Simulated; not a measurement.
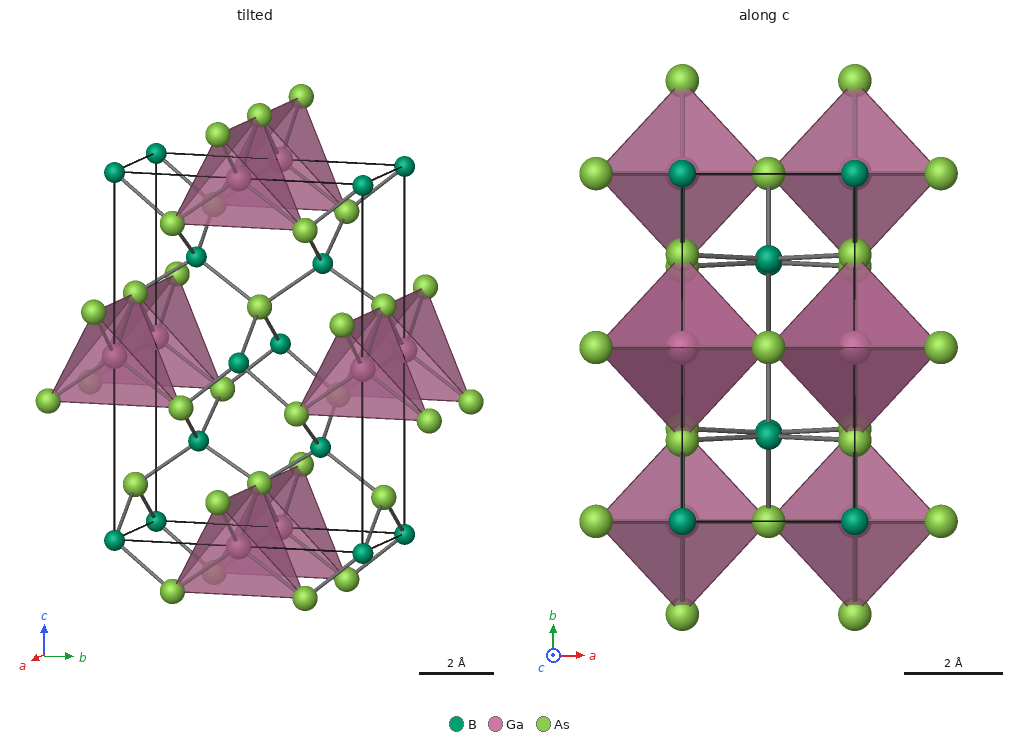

The figure gives a polyhedral picture of the atoms, viewed slightly off an axis and along the c axis. The wireframe shows the conventional unit cell. Some neighbours outside the box are added.

GaB3As4, space group Amm2 (No. 38), a = 3.531 Å, b = 7.119 Å, c = 10.112 Å, α = 90.00°, β = 90.00°, γ = 90.00°. Provenance: a structure type filled with these elements by a generator (whether the compound takes this form wasn't checked). Earlier steps of the study may have refined or changed the cell and positions. It was the input of a calculation with the program.

This one geometry was computed with an electronic-structure code (DFT, plane waves, PAW) at five levels of theory: HSE06, PBE0, r2SCAN, PBE and PBE with spin-orbit coupling. It was relaxed beforehand with r2SCAN.

**Which level gives the highest pressure at this volume, and what does that say about its equilibrium volume?**

Highest: PBE (2.3 GPa) and PBE with spin-orbit coupling (2.3 GPa), which points to the largest equilibrium volume. Lowest, with the smallest volume: HSE06 (-0.4 GPa) and PBE0 (-0.5 GPa). Levels within 0.5 GPa of each other can't be told apart.

**How does the band gap change with the level of theory?**

PBE with spin-orbit coupling: a gap of 0.33 eV, indirect; PBE: a gap of 0.36 eV, indirect; r2SCAN: a gap of 0.61 eV, indirect; HSE06: a gap of 1.05 eV, indirect; PBE0: a gap of 1.72 eV, indirect.

**Collect the results in a table.**

| level | cutoff (eV) | k-mesh of the run's cell | gap (eV) | pressure (GPa) |
| --- | --- | --- | --- | --- |
| HSE06 | 420 | 4×4×4 | 1.05 | -0.4 |
| PBE0 | 420 | 4×4×4 | 1.72 | -0.5 |
| r2SCAN | 500 | 8×4×4 | 0.61 | 0.0 |
| PBE | 420 | 8×4×4 | 0.36 | 2.3 |
| PBE with spin-orbit coupling | 420 | 8×4×4 | 0.33 | 2.3 |

Gaps are taken on the k-mesh, the band path or extra points of each run.

Timing: 5 timed runs behind this (inputs of 8 atoms) took 28 s to 7.5 min of wall time each (median 75 s), on 4 threads of Intel Xeon at 2.5 GHz (Skylake/Cascade Lake). Of these: r2SCAN single point, 28 s; PBE band structure, 30 s; PBE0 single point, 7.2 min; HSE06 single point, 7.5 min. Launch command: `dft run input.yaml --threads 4 --pin off --max-ram 6451MiB --backend cpu --events-out ev --progress --plain --runs-dir out`. Each time covers all that its run computed. The hosts were shared, so the times are rough. The program was a development build.
